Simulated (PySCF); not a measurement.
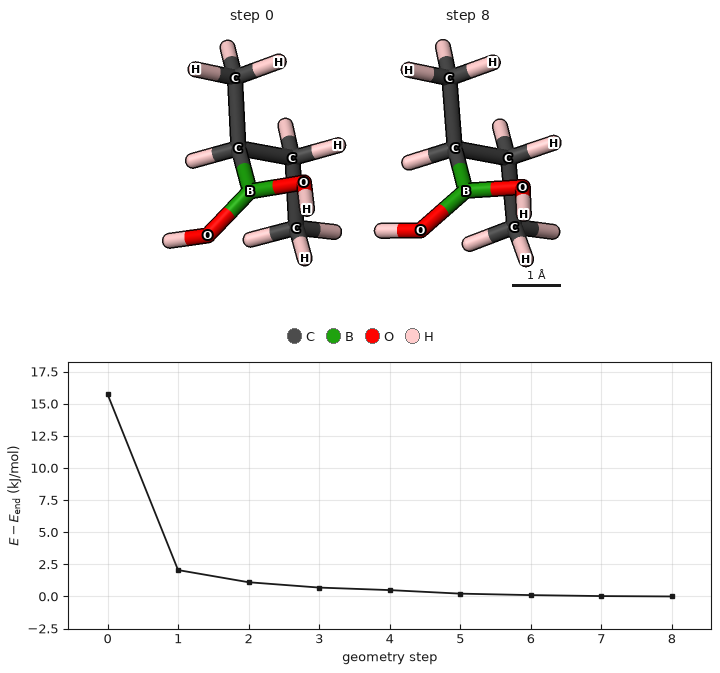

First and last geometry of a relaxation of C$_{4}$H$_{11}$BO$_{2}$, with the history of the run. Style: stick. Shown from a free direction.

The start comes from GFN2-xTB. Its atoms were then displaced at random by about 0.01 Å.

Level of theory: PBE0-D3(BJ)/def2-SVP geometry optimisation, gas phase (PySCF). 

Question: What do the curves and the structures tell?

Answer: It converged. Over 8 geometry steps the energy falls by 15.8 kJ/mol. The largest move after the best rigid fit is that of an H atom, 0.24 Å. Largest moves by element: H 0.24 Å, O 0.15 Å, C 0.07 Å, B 0.04 Å. Near-neighbour distances that change, for instance: C–H 1.060 → 1.103 Å, C–C 1.552 → 1.520 Å, B–C 1.605 → 1.586 Å, C–C 1.515 → 1.531 Å. Bond angles that change, for instance: B–O–H 116.1° → 112.4°, C–C–B 112.8° → 109.4°, C–C–C 108.0° → 111.4°. The run took 2.6 min on 1 thread of Arm Neoverse N1, with other jobs on the host.

| step | E − E(0), kJ/mol |
| --- | --- |
| 0 | 0.00 |
| 1 | -13.70 |
| 2 | -14.64 |
| 3 | -15.06 |
| 4 | -15.26 |
| 5 | -15.53 |
| 6 | -15.65 |
| 7 | -15.72 |
| 8 | -15.75 |
